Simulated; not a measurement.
# Charge state +2 of V_N-V_Al in AlN (F-43m), part 2 of 2

Aim: the structure, spin and electronic states of V_N-V_Al in AlN (F-43m) with charge +2. The model is a cell of 54 host atoms with 1 N and 1 Al taken out.

Plane-wave PAW DFT, r2SCAN, HSE06 and PBE0; relaxation and single points of a defect supercell at fixed charge in a uniform background.

So far: Starting point; Relaxing the atoms, r2SCAN.

## 3. Relaxing the atoms, HSE06

Level of this step: plane-wave PAW DFT, HSE06; relaxation of all atoms of a supercell at fixed charge in a uniform background; PAW set soft_1.

A change of functional changes the forces, most of all where a carrier localises, so the structure is relaxed again under HSE06.

File qp2.hrelax/input.yaml:

```yaml
crystal:
  checkpoint: "../qp2.relax.run"
  host: checkpoint
total_charge: 2
basis:
  ecutwfc: 420
  xc_grid: 2
hamiltonian:
  xc: hse06
  pseudopotentials: { kind: paw, paw: { folder: soft_1 } }
kpoints:
  mp_grid: { grid: [1, 1, 1], shift: [0.25, 0.25, 0.25] }
scf:
  occupations: { method: fixed }
  max_iter: 100
output:
  forces: true
  charged_corrections:
    epsilon: 4.64
    static_epsilon: 8.51
    defect_position: [0.375, 0.375, 0.541667]
relax:
  f_tol: 0.03
  max_steps: 40
  escape_saddle: false
checkpoint:
  write: "../qp2.hrelax.run"
  compress: false
  write_wavefunctions: true
  write_every: 100000
```

The run is started by

```
> dft run input.yaml --threads 8 --pin off --max-ram 18841MiB --backend cpu --events-out ev --progress --plain --runs-dir out
```

Numbers of over 12 decimals in the logs are rounded to 6 here.

The program printed:

```text
[...]
Warning: kpoints.mp_grid.shift: disabling space-group detection — at a shift other than 0 and half a step a hybrid functional's run that is held to the crystal's symmetry can end above its lowest state, and by default nothing tells of it, so the full k-mesh [...]
crystal.checkpoint: the structure is that of <dir>, a `relax` run, at its step 7: its result, under r2scan at a charge of 2 e; 52 atoms read, 0 with a starting moment; this deck's functional is hse06; no density is read with it (checkpoint.read); [...]
exact exchange: scf.exx.singularity resolves to wigner_seitz, which cuts the screened interaction at the faces of the exchange supercell's Wigner-Seitz cell, so that each pair interacts once, at the shortest of its separations (the periodic images that this [...]
[...]
davidson cushion auto → on  (no smearing: the cushion is to keep the highest requested band from converging to the state above it; pin scf.eigensolver.cushion to override)
Crystal: 52 atoms, lattice volume = 563.102 Å³
Basis set: ecut = 420 eV, 10969 PW (Γ), exchange–correlation on 128×128×128 points (8 copies of the dense FFT grid, shifted against one another)
Bands: 155, of which v1, the nominal top of the filled ones, is band 103 counted from 1 (102 counted from 0)
Symmetry: 1 space group operations
k-points: 1
[...]
SCF iter   1: F=—  HF=-24082.575334 eV  |F-HF|=—  |Δ(HF+E_count)|=         —  Δρ=1.52e-1  dr2=1.61e2  ethr=1.00e-1  ⟨swp⟩=5.0  Hψ=615  notcnv=0
[...]
SCF iter  25: F=-24034.660044 eV  HF=-24034.660044 eV  |F-HF|=1.03e-8  |Δ(HF+E_count)|=   6.13e-9  Δρ=1.29e-6  dr2=1.41e-8  ethr=3.72e-10  ⟨swp⟩=2.0  Hψ=341  notcnv=0
SCF 1 converged in 25 iterations: F = -24034.660044 eV  dr2 = 1.41e-8
[...]
Exchange kernel: α = 0.2500, screened, ω = 0.2079 Å⁻¹, Wigner–Seitz truncation, v(0) = 812.2802 eV·Å³, q-mesh 1×1×1, nearest image of the exchange supercell L = 9.27 Å, pair-density grid 40×40×40, without the augmentation charges, whose exchange is taken in [...]
Frozen-core exchange: fock
[...]
SCF iter  18: F=-24045.458770 eV  HF=-24045.458788 eV  |F-HF|=1.80e-5  |Δ(HF+E_count)|=   1.14e-5  Δρ=4.36e-5  dr2=2.65e-5  ethr=2.97e-8  ⟨swp⟩=4.0  Hψ=353  notcnv=0
SCF 2 stopped early in 18 iterations: F = -24045.458770 eV  dr2 = 2.65e-5
  Residual-converged pass: ⟨swp⟩=4.0  Hψ=393  notcnv=0  max |occ|·‖R‖ = 5.2e-6 eV (tolerance 6.7e-6 eV)  dr2=2.64e-5  dr2_onsite=3.18e-7  max |Δocc| = 0.0e0
hybrid outer 1: dexx = +8.352e-2 eV, tail = 7.90e-5 eV
SCF iter   1: F=—  HF=-24045.458484 eV  |F-HF|=—  |Δ(HF+E_count)|=         —  Δρ=9.11e-5  dr2=9.28e-5  ethr=1.92e-7  ⟨swp⟩=5.0  Hψ=352  notcnv=0
[...]
SCF iter   9: F=-24045.458480 eV  HF=-24045.458480 eV  |F-HF|=2.27e-8  |Δ(HF+E_count)|=   3.14e-8  Δρ=1.52e-6  dr2=2.97e-8  ethr=1.03e-10  ⟨swp⟩=4.0  Hψ=354  notcnv=0  defer=5
SCF 3 converged in 9 iterations: F = -24045.458480 eV  dr2 = 2.97e-8
[...]
hybrid outer 2: dexx = +2.346e-6 eV, tail = 6.21e-8 eV, Δε = 1.80e-3 eV (about 7.02e-5 eV left of the loop's levels), ΔF = 3.56e-3 eV/Å (tail 4.25e-4)
at 1 of the mixer's solves, all of them in the SCFs whose states led to this one, it left a direction of its history that read negative out of its fit and stepped the other way along it
WARN: the filled states extend beyond the cell (their overlap across the Brillouin zone is 0.119, against 0 in a metal and nearly 1 for localised states). With one k-point a hybrid's gap, moments and forces can then be wrong. [...]
relax step   1: F+E_penalty+E_count = -24045.45848027 eV  Δ(F+E_penalty+E_count) = +0.000e0 eV  max|allowed force component| = 9.576e-2 eV/Å  Δτ_max = 0.0000 Å  (52 SCF iters, accepted)
[...]
relax step   2: F+E_penalty+E_count = -24045.46262881 eV  Δ(F+E_penalty+E_count) = -4.149e-3 eV  max|allowed force component| = 6.753e-2 eV/Å  Δτ_max = 0.0123 Å  (17 SCF iters, accepted)
[...]
relax step   3: F+E_penalty+E_count = -24045.46374281 eV  Δ(F+E_penalty+E_count) = -1.114e-3 eV  max|allowed force component| = 2.220e-2 eV/Å  Δτ_max = 0.0045 Å  (19 SCF iters, accepted)
hybrid SCF converged: 2 outer / 19 inner (+0 warm-up), last move |dexx| = 3.19e-8 eV, tail = 2.24e-8 eV
Stability not checked: this state was not tested for a lower state beside it, because the functional holds exact exchange (a hybrid, or Hartree-Fock), whose exchange loop this test does not read (fock_operator; see scf.lower_state_search)
Free energy (F): -24045.463743 eV
[...]
Internal energy: -24045.463743 eV  (E = F + TS)
E sigma→0 (E₀):  -24045.463743 eV
Fermi energy:    6.630310 eV
[...]
--- Forces (eV/Å), atoms counted from 1 ---
  atom   1  Al     0.00072656     0.00023147     0.00233380
  atom   2  N     -0.00453901    -0.00093095    -0.00035572
  [... 7 atoms left out ...]
  atom  10  N      0.00054412     0.00230139    -0.00440102
  atom  11  Al    -0.00297355    -0.00901136    -0.00766402
  atom  12  N      0.00237061     0.00093559    -0.00734635
  [... 4 atoms left out ...]
  atom  17  Al    -0.00443991     0.00337345     0.01494591
  [... 6 atoms left out ...]
  atom  24  N      0.00421933     0.00039157     0.00045439
  [... 2 atoms left out ...]
  atom  27  Al     0.00054877    -0.00123577     0.00601072
  atom  28  N      0.00012140     0.00919928    -0.00163837
  [... 2 atoms left out ...]
  atom  31  Al    -0.00251900     0.00666966    -0.00376487
  [... 6 atoms left out ...]
  atom  38  N      0.00073474     0.00785479    -0.00353243
  [... 4 atoms left out ...]
  atom  43  Al     0.00436437    -0.00526840    -0.00288788
  [... 9 atoms left out ...]
  max |Σ_I F_I| component: 6.73e-5 eV/Å
--- Charged-cell corrections in eV (Makov–Payne, q = +2.000 e, ε = 8.510) ---
[...]
E_corr1          = +1.183667  (monopole, q²α_M/2εL)
[...]
--- Band table (eV) ---
[...]
guard bands above this table: 15 of the run's 155 bands. The solve was not asked for them (output.publish_guard_bands: true or output.eigenvalues: true publishes all)
--- Relaxed structure (3 steps of the walk, 3 accepted, 0 SCFs on fresh bases) ---
  F+E_penalty+E_count = -24045.46374281 eV   max|allowed force component| = 2.220e-2 eV/Å
  atoms:
    - { symbol: Al, position: [-0.000425, -0.000378, -0.000343] }
    - { symbol: N, position: [0.083467, 0.082838, 0.084753] }
    [... 7 atoms left out ...]
    - { symbol: N, position: [0.082683, 0.418064, 0.418667] }
    - { symbol: Al, position: [0.000856, 0.330917, 0.669636] }
    - { symbol: N, position: [0.065079, 0.425394, 0.755935] }
    [... 4 atoms left out ...]
    - { symbol: Al, position: [0.004125, 0.667395, 0.667993] }
    [... 6 atoms left out ...]
    - { symbol: N, position: [0.429581, 0.042745, 0.759804] }
    [... 2 atoms left out ...]
    - { symbol: Al, position: [0.316254, 0.316776, 0.319168] }
    - { symbol: N, position: [0.421973, 0.429895, 0.756716] }
    [... 2 atoms left out ...]
    - { symbol: Al, position: [0.317243, 0.711690, 0.321313] }
    [... 6 atoms left out ...]
    - { symbol: N, position: [0.748754, 0.083311, 0.417759] }
    [... 4 atoms left out ...]
    - { symbol: Al, position: [0.714279, 0.317622, 0.319025] }
    [... 9 atoms left out ...]
```

The job ended after 1.7 min (8 threads of Arm Neoverse V2, shared host; peak memory 1.4 GiB; 13 min of CPU time).

The steps of the relaxation:

| step | energy less that of the first step (eV) | largest force component (eV/Å) |
| --- | --- | --- |
| 1 | 0.0000 | 0.0958 |
| 2 | -0.0041 | 0.0675 |
| 3 | -0.0053 | 0.0222 |

The atoms that moved most (Å):

| atom | dx | dy | dz | length |
| --- | --- | --- | --- | --- |
| N28 | -0.006 | -0.008 | -0.008 | 0.013 |
| Al43 | -0.007 | 0.006 | 0.008 | 0.012 |
| Al31 | 0.004 | -0.007 | 0.009 | 0.012 |
| Al27 | -0.007 | -0.008 | -0.005 | 0.012 |
| N12 | -0.004 | 0.008 | 0.004 | 0.010 |
| Al23 | -0.003 | -0.004 | -0.003 | 0.006 |
| N24 | 0.001 | -0.005 | 0.002 | 0.005 |

The largest force component ends at 0.0222 eV/Å, within the tolerance of 0.03 eV/Å. The energy fell by 0.01 eV.

The atoms nearest to the centre after the run:

| atom | distance (Å) |
| --- | --- |
| N12 | 2.509 |
| N28 | 2.554 |
| N24 | 2.658 |
| Al31 | 2.692 |
| Al43 | 2.714 |
| Al27 | 2.715 |
| N10 | 3.218 |
| Al17 | 3.220 |
| N38 | 3.223 |
| N44 | 3.227 |
| Al11 | 3.228 |
| N22 | 3.233 |
| Al33 | 3.233 |
| Al45 | 3.234 |
| N16 | 3.236 |
| N32 | 3.247 |

## 4. Single point on the relaxed structure

The relaxed structure is kept and the sampling changed to a 2×2×2 shifted mesh. This run also reports how far each state near the gap is spread.

The sampling is now a 2×2×2 shifted mesh.

File qp2.hyb/input.yaml:

```yaml
crystal:
  checkpoint: "../qp2.hrelax.run"
  host: checkpoint
total_charge: 2
basis:
  ecutwfc: 420
  xc_grid: 2
hamiltonian:
  xc: hse06
  pseudopotentials: { kind: paw, paw: { folder: soft_1 } }
kpoints:
  mp_grid: { grid: [2, 2, 2], shift: [0.5, 0.5, 0.5] }
scf:
  occupations: { method: fixed }
  max_iter: 100
output:
  forces: true
  charged_corrections:
    epsilon: 4.64
    static_epsilon: 8.51
    defect_position: [0.375, 0.375, 0.541667]
  eigenvalues: true
  eigenstates: { localisation: true }
  populations: true
checkpoint:
  read: "../qp2.hrelax.run"
  write: "../qp2.hyb.run"
  compress: false
  write_wavefunctions: false
  write_every: 100000
```

The program printed:

```text
[...]
Crystal: 52 atoms, lattice volume = 563.102 Å³
Basis set: ecut = 420 eV, 10969 PW (Γ), exchange–correlation on 128×128×128 points (8 copies of the dense FFT grid, shifted against one another)
Bands: 155, of which v1, the nominal top of the filled ones, is band 103 counted from 1 (102 counted from 0)
Symmetry: 1 space group operations
[...]
k-points: 4 of 8 (time reversal used)
[...]
Stability of the state it starts from, as read at its close in the unpolarized treatment: not read, because the functional holds exact exchange (a hybrid, or Hartree-Fock), whose exchange loop this test does not read (fock_operator)
[...]
SCF iter  14: F=-24036.901694 eV  HF=-24036.901695 eV  |F-HF|=9.06e-7  |Δ(HF+E_count)|=   2.96e-5  Δρ=1.52e-5  dr2=1.39e-6  ethr=1.88e-7  ⟨swp⟩=2.0  Hψ=2728  notcnv=0
SCF 1 stopped early in 14 iterations: F = -24036.901694 eV  dr2 = 1.39e-6
[...]
Frozen-core exchange: fock
[...]
atom  44  N      0.03080565    -0.00816237    -0.04713300
  [... 8 atoms left out ...]
  max |Σ_I F_I| component: 5.30e-5 eV/Å
--- Charged-cell corrections in eV (Makov–Payne, q = +2.000 e, ε = 4.640 of the electrons, 8.510 with the ions) ---
[...]
E_corr1          = +2.170906  (monopole, q²α_M/2εL)
  F Makov-Payne    = n/a  (the rows are of the electrons' constant alone; dft place-levels tells what screens the charge)
[...]
--- Band table (eV) ---
[...]
[... further k-points left out ...]
--- Löwdin populations: 52 sites ---
  site symbol       q [e]
     0     Al      1.8781
     1      N      6.0110
[...]
9      N      6.0160
  [... 1 atom left out ...]
    11      N      5.8303
[...]
16     Al      1.8811
[...]
23      N      5.8007
[...]
26     Al      1.8183
    27      N      5.8730
  [... 2 atoms left out ...]
    30     Al      1.8211
  [... 6 atoms left out ...]
    37      N      6.0148
  [... 4 atoms left out ...]
    42     Al      1.8187
    43      N      6.0139
  [... 8 atoms left out ...]
  spilling = 0.008011 (of n_electrons = 206.000000)
[key lines of the parts left out:]
Free energy (F): -24047.335935 eV
Fermi energy:    6.691177 eV
```

It took 4 min on 8 threads; peak memory 7.4 GiB; 30 min of CPU time.

The column dr2 measures how far the density is from self-consistency, as an energy; F and HF (Harris–Foulkes) agree once it is small.

Under HSE06 at a 2×2×2 shifted mesh the largest force component on this structure is 0.27 eV/Å, so it isn't at rest in these settings.

From eigenstates.tsv, first k-point; energies on the run's zero. The participation number counts the atoms that a state is spread over, of 52; bands count from 0.

| spin | band | energy (eV) | occupation | participation | largest share on | share |
| --- | --- | --- | --- | --- | --- | --- |
| both | 97 | 5.178 | 2.00 | 24.9 | N50 | 0.09 |
| both | 98 | 5.234 | 2.00 | 23.2 | N28 | 0.09 |
| both | 99 | 5.367 | 2.00 | 12.9 | N12 | 0.18 |
| both | 100 | 5.437 | 2.00 | 26.9 | N28 | 0.07 |
| both | 101 | 5.452 | 2.00 | 24.8 | N28 | 0.08 |
| both | 102 | 6.656 | 2.00 | 4.1 | N28 | 0.45 |
| both | 103 | 7.016 | 0.00 | 4.2 | N24 | 0.36 |
| both | 104 | 8.811 | 0.00 | 8.3 | Al31 | 0.20 |
| both | 105 | 11.046 | 0.00 | 33.6 | Al27 | 0.06 |
| both | 106 | 11.248 | 0.00 | 31.3 | Al3 | 0.07 |
| both | 107 | 11.393 | 0.00 | 34.8 | Al27 | 0.08 |

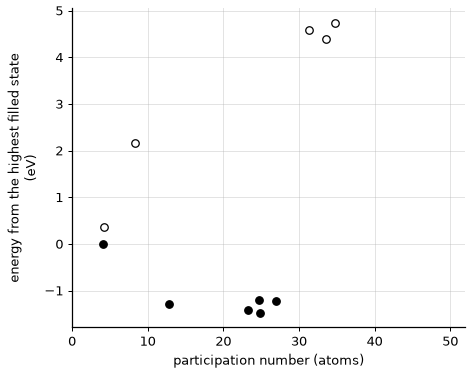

States next to the filling edge at the first k-point: energy against spread. Filled marks are occupied, open marks empty.

Under HSE06 at the first k-point of a 2×2×2 shifted mesh, the highest filled state is spread over 4 of 52 atoms, and the lowest empty one, 0.36 eV above it, is spread over 4 of 52 atoms.

Löwdin populations of the atoms near the centre, and their excess over far atoms of the same element, which can also hold differences between inequivalent host sites (the log counts sites from 0):

| atom | distance from the centre (Å) | electrons | excess |
| --- | --- | --- | --- |
| N12 | 2.51 | 5.830 | -0.176 |
| N28 | 2.55 | 5.873 | -0.134 |
| N24 | 2.66 | 5.801 | -0.206 |
| Al31 | 2.69 | 1.821 | -0.056 |
| Al43 | 2.71 | 1.819 | -0.059 |
| Al27 | 2.71 | 1.818 | -0.059 |
| N10 | 3.22 | 6.016 | 0.009 |
| Al17 | 3.22 | 1.881 | 0.004 |

## 5. Single point, PBE0

PBE0 on the same structure is run to see how far the result rests on the functional.

qp2.hyb2/input.yaml, as its differences from qp2.hyb/input.yaml of step 4:

```diff
@@ -8,3 +8,3 @@
 hamiltonian:
-  xc: hse06
+  xc: pbe0
   pseudopotentials: { kind: paw, paw: { folder: soft_1 } }
@@ -22,7 +22,5 @@
   eigenvalues: true
-  eigenstates: { localisation: true }
-  populations: true
 checkpoint:
   read: "../qp2.hrelax.run"
-  write: "../qp2.hyb.run"
+  write: "../qp2.hyb2.run"
   compress: false
```

The program printed:

```text
[...]
Warning: checkpoint.read: hamiltonian.xc differs: saved hse06, current pbe0; the SCF iterates under this deck's functional from the saved state
Warning: checkpoint.read: where the exact-exchange loop starts from the saved orbitals it accepts no state on its first cycle, because this run solves another Hamiltonian than the state is shown to have been converged in: a small first step does not show that [...]
[...]
Crystal: 52 atoms, lattice volume = 563.102 Å³
Basis set: ecut = 420 eV, 10969 PW (Γ), exchange–correlation on 128×128×128 points (8 copies of the dense FFT grid, shifted against one another)
Bands: 155, of which v1, the nominal top of the filled ones, is band 103 counted from 1 (102 counted from 0)
Symmetry: 1 space group operations
[...]
k-points: 4 of 8 (time reversal used)
[...]
--- Forces (eV/Å), atoms counted from 1 ---
  atom   1  Al     0.04449851     0.04476714     0.06701396
  atom   2  N     -0.02589217    -0.02226834    -0.08738287
  [... 7 atoms left out ...]
  atom  10  N      0.01884242    -0.08312245    -0.07004781
  [... 1 atom left out ...]
  atom  12  N     -0.10981181    -0.11422965    -0.15066668
  [... 4 atoms left out ...]
  atom  17  Al     0.04826307    -0.04319634    -0.12654886
  [... 6 atoms left out ...]
  atom  24  N      0.16807873     0.00893951     0.22268256
  [... 2 atoms left out ...]
  atom  27  Al     0.05830819     0.08900108     0.01713158
  atom  28  N     -0.24100063     0.11846363    -0.00599992
  [... 2 atoms left out ...]
  atom  31  Al     0.00130078     0.00892398     0.02315473
  [... 6 atoms left out ...]
  atom  38  N     -0.07013084     0.01131256    -0.04937251
  [... 4 atoms left out ...]
  atom  43  Al     0.04899242     0.01619564    -0.03030308
  atom  44  N      0.02266123    -0.01197803    -0.04907564
  [... 8 atoms left out ...]
  max |Σ_I F_I| component: 9.78e-5 eV/Å
[...]
E_corr1          = +2.170906  (monopole, q²α_M/2εL)
[...]
--- Band table (eV) ---
[...]
[... further k-points left out ...]
[key lines of the parts left out:]
Free energy (F): -24053.268645 eV
Fermi energy:    6.415805 eV
```

Elapsed: 3.3 min, on 8 threads; peak memory 7.4 GiB; 25 min of CPU time.

Under PBE0 at a 2×2×2 shifted mesh the largest force component on this structure is 0.24 eV/Å, so it isn't at rest in these settings. Filled and empty levels lie 0.71 eV apart.

## 6. What came out

```
charge                                                                 : +2
total moment                                                           : none, the run has no spin polarisation
energy over the lowest state of this charge, uncorrected               : 1.22 eV
energy gained in the first finished relaxation of this state as set up : 3.65 eV, from the randomly displaced start
largest displacement from the ideal sites (HSE06)                      : 0.37 Å, counted against the far atoms
atoms nearest to the centre (HSE06)                                    : N 2.51, N 2.55, N 2.66, Al 2.69, Al 2.71, Al 2.71 Å
highest filled state at the first k-point                              : spread over 4 of 52 atoms
lowest empty state at the first k-point                                : 0.36 eV above it, spread over 4 of 52 atoms
```

At charge +2 the cell relaxes by 3.65 eV from its start (a figure that depends in part on that start) in its first finished relaxation; after the last one (HSE06) atoms stand up to 0.37 Å from the ideal sites; at the first k-point the highest filled state is spread over 4 of 52 atoms and the lowest empty one lies 0.36 eV above it. Another run of this charge, with another spin or start, lies 1.22 eV lower under PBE0 at a 2×2×2 shifted mesh, so this is not the ground state. The energy fell by 3.648 eV from the randomly displaced start; against the sites as typed, Al27 ends farthest off, by 0.35 Å, once the mean shift is taken out. Under HSE06, from the first step to the last the energy fell by 0.005 eV, and the largest move was 0.013 Å (N28). Under HSE06 at a 2×2×2 shifted mesh the largest force component on this structure is 0.27 eV/Å, so it isn't at rest in these settings. Limits: the structures are those of HSE06; force components of up to 0.24 eV/Å remain in a run at the final settings.

[Logs are printed without paths, hosts, clocks, repeated set-up lines and the standing remarks that a program may print on its own settings, such as how far it seeks lower states.]

[Hosts, paths, dates, database ids (printed as entryN), source tags and the programs' standing remarks are cut or masked in the printed files.]

[A defect's name tells the site on which it was built; relaxed atoms can leave that site.]

[For some hosts the program warned that the k-mesh of the response run may be too coarse for force constants and the static dielectric constant; such warnings are not shown here.]
